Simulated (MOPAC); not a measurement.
# C4H4F2 (SMILES C=C/C(F)=C/F): PM3

What is the vertical ionisation energy of C4H4F2 at PM3? 

The calculation is run with MOPAC 23.2.5.

4 further runs of the same task are left out: 4 set aside as unsound or not needed.

### 1 The structure to begin with

C4H4F2 has 10 atoms, charge 0, and is taken as a singlet. SMILES: `C=C/C(F)=C/F`. Geometry: optimised at PM3. This is one conformer, not always the lowest.

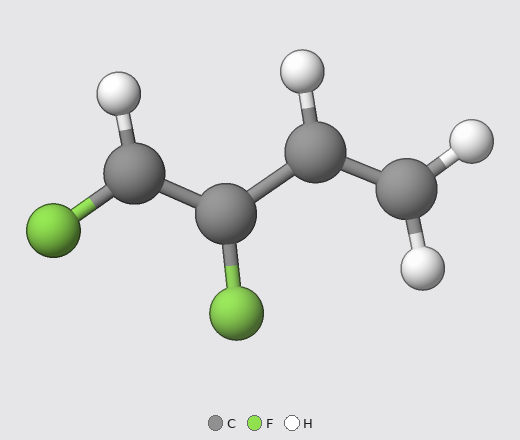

Viewed from a chosen angle; carbon grey, fluorine green, hydrogen white.

### 2 Vibrational wavenumbers at PM3

The input, run.mop:

```
PM3 FORCE THERMO SINGLET THREADS=1 AUX(PRECISION=6)
frequencies of C4H4F2
C=CC(F)=CF
C      0.712421 +1    -1.595017 +1    -0.639156 +1
C      0.585883 +1    -0.476366 +1     0.069977 +1
C     -0.559506 +1     0.428558 +1    -0.036799 +1
F     -1.536588 +1     0.110454 +1    -0.899696 +1
C     -0.652277 +1     1.559411 +1     0.703765 +1
F     -1.701100 +1     2.375410 +1     0.598305 +1
H     -0.023961 +1    -1.936739 +1    -1.361897 +1
H      1.574448 +1    -2.247820 +1    -0.537899 +1
H      1.353662 +1    -0.167195 +1     0.790114 +1
H      0.092672 +1     1.896328 +1     1.428196 +1
```

Command:

```bash
$ mopac run.mop
```

run.out:

```text
MOPAC v23.2.5
PM3 CALCULATION RESULTS
[...]
           Empirical Formula: C4 H4 F2  =    10 atoms
      MOLECULAR POINT GROUP   :   Cs
[...]
 DIPOLE           X         Y         Z       TOTAL
 POINT-CHG.    -0.490    -2.250     0.000     2.303
 HYBRID         0.017    -0.264     0.000     0.265
 SUM           -0.473    -2.515     0.000     2.559
          GRADIENT NORM =   0.15879
[...]
          ZERO POINT ENERGY      44.160 KCAL/MOL
[...]
 FREQUENCY            69.54         C  1 -- C  2         +50.0% (611.7%)      0.0%
[...]
 FREQUENCY           235.19         C  1 -- C  2         +19.3% (228.3%)      0.0%
[...]
 FREQUENCY          3038.90         C  5 -- H 10         +86.5% ( 94.6%)     99.9%
[...]
 FREQUENCY          3039.10         C  2 -- H  9         +86.1% ( 94.2%)    100.0%
[...]
 FREQUENCY          3135.79         C  1 -- H  7         +94.5% ( 98.8%)     99.9%
[...]
 FREQUENCY          3142.46         C  1 -- H  8         +94.3% ( 97.9%)     99.8%
[...]
   TEMP. (K)   PARTITION FUNCTION   H.O.F.    ENTHALPY  HEAT CAPACITY ENTROPY
                                   KCAL/MOL   CAL/MOLE    CAL/K/MOL  CAL/K/MOL
 298.00  VIB.     0.1271D+02                  1966.4192    14.2606    11.6509
         ROT.     0.1445D+06                   888.2803     2.9808    26.5903
         INT.     0.1836D+07                  2854.6995    17.2414    38.2412
         TRA.     0.8264D+27                  1480.4672     4.9680    39.4041
         TOT.                      -57.225    4335.1666    22.2094    77.6453
 200.00  VIB.     0.4421D+01                   820.7696     9.1054     7.0574
         ROT.     0.7943D+05                   596.1613     2.9808    25.4016
[...]
           FORCE CONSTANT IN CARTESIAN COORDINATES (Millidynes/A)
    ATOM   CHEMICAL       X               Y               Z
   NUMBER   SYMBOL  FORCE CONSTANT  FORCE CONSTANT  FORCE CONSTANT
      1       C       15.302060        9.103190        1.995493
      2       C       15.531032        9.718358        2.157682
      3       C       15.746057       12.840580        2.221868
      4       F        3.506188        8.322718        0.326352
      5       C       15.742489       12.240096        1.874838
      6       F        4.174211        7.254425        0.291393
      7       H        2.155108        3.991529        0.344553
      8       H        1.998839        4.117189        0.336929
      9       H        1.926228        3.931779        0.347979
     10       H        2.103941        3.623471        0.301857
[...]
 * JOB ENDED NORMALLY *
[...]
```

It took 0.08 s on 1 thread of Intel Xeon 6975P-C (Granite Rapids), shared host.

### 3 The doublet cation: a single-point energy at PM3

The input, mol.mop:

```
PM3 DOUBLET 1SCF DISP CHARGE=1 AUX(PRECISION=6) THREADS=1


C      0.712421 +1    -1.595017 +1    -0.639156 +1
C      0.585883 +1    -0.476366 +1     0.069977 +1
C     -0.559506 +1     0.428558 +1    -0.036799 +1
F     -1.536588 +1     0.110454 +1    -0.899696 +1
C     -0.652277 +1     1.559411 +1     0.703765 +1
F     -1.701100 +1     2.375410 +1     0.598305 +1
H     -0.023961 +1    -1.936739 +1    -1.361897 +1
H      1.574448 +1    -2.247820 +1    -0.537899 +1
H      1.353662 +1    -0.167195 +1     0.790114 +1
H      0.092672 +1     1.896328 +1     1.428196 +1
```

Command:

```bash
$ mopac mol.mop
```

mol.out:

```text
MOPAC v23.2.5
PM3 CALCULATION RESULTS
[...]
           Empirical Formula: C4 H4 F2  =    10 atoms
      MOLECULAR POINT GROUP   :   Cs
[...]
     SCF FIELD WAS ACHIEVED
[...]
                              SUM =        159.98226 KCAL/MOL = FINAL HEAT OF FORMATION
          TOTAL ENERGY            =      -1405.62749 EV
          ELECTRONIC ENERGY       =      -4097.74696 EV
          CORE-CORE REPULSION     =       2692.11947 EV
          COSMO AREA              =        121.42 SQUARE ANGSTROMS
          COSMO VOLUME            =        106.82 CUBIC ANGSTROMS
          IONIZATION POTENTIAL    =         16.305489 EV
          ALPHA SOMO LUMO (EV)    =        -16.305 -7.157
          BETA  SOMO LUMO (EV)    =        -17.247 -9.149
          NO. OF ALPHA ELECTRONS  =         17
          NO. OF BETA  ELECTRONS  =         16
          MOLECULAR WEIGHT        =         90.0724         POINT GROUP:  Cs
[...]
                             CARTESIAN COORDINATES
   1    C        0.712421000    -1.595017000    -0.639156000
   2    C        0.585883000    -0.476366000     0.069977000
   3    C       -0.559506000     0.428558000    -0.036799000
   4    F       -1.536588000     0.110454000    -0.899696000
   5    C       -0.652277000     1.559411000     0.703765000
   6    F       -1.701100000     2.375410000     0.598305000
   7    H       -0.023961000    -1.936739000    -1.361897000
   8    H        1.574448000    -2.247820000    -0.537899000
   9    H        1.353662000    -0.167195000     0.790114000
  10    H        0.092672000     1.896328000     1.428196000
           Empirical Formula: C4 H4 F2  =    10 atoms
[...]
              NET ATOMIC CHARGES AND DIPOLE CONTRIBUTIONS
  ATOM NO.   TYPE          CHARGE      No. of ELECS.   s-Pop       p-Pop
    1          C           0.182502        3.8175     1.19260     2.62490
    2          C          -0.128412        4.1284     1.19469     2.93372
    3          C           0.176099        3.8239     1.19307     2.63083
    4          F          -0.017583        7.0176     1.76229     5.25530
    5          C           0.245024        3.7550     1.19960     2.55538
    6          F           0.001305        6.9987     1.76394     5.23476
    7          H           0.112327        0.8877     0.88767
    8          H           0.117962        0.8820     0.88204
    9          H           0.150571        0.8494     0.84943
   10          H           0.160205        0.8398     0.83979
 DIPOLE           X         Y         Z       TOTAL
 POINT-CHG.     4.134    -2.214     1.130     4.824
 HYBRID         0.137     0.010     0.096     0.167
 SUM            4.271    -2.204     1.226     4.960
[...]
                    (S**2)  =    0.807458
[...]
 * JOB ENDED NORMALLY *
[...]
```

Run time: 0.04 s. Hardware: 1 thread of Intel Xeon 6975P-C (Granite Rapids), shared host.

### 4 Results

Level: PM3.

```
                                          quantity           value
                     run 2, PM3: heat of formation  -57.2 kcal/mol
            run 2, PM3: lowest harmonic wavenumber         70 cm⁻¹
           run 2, PM3: highest harmonic wavenumber       3142 cm⁻¹
                     run 2, PM3: zero-point energy    184.8 kJ/mol
                      doublet cation: total energy    -51.65586 Eh
        doublet cation: HOMO energy (over α and β)       -16.30 eV
        doublet cation: LUMO energy (over α and β)        -9.15 eV
                 doublet cation: heat of formation  160.0 kcal/mol
                              doublet cation: ⟨S²⟩           0.807
vertical ionisation energy (to the doublet cation)        9.419 eV
```

In words: Removing an electron at fixed nuclei costs 9.42 eV (217 kcal/mol). All 24 modes (run 2, PM3) are real, so the shape is a minimum at this level.
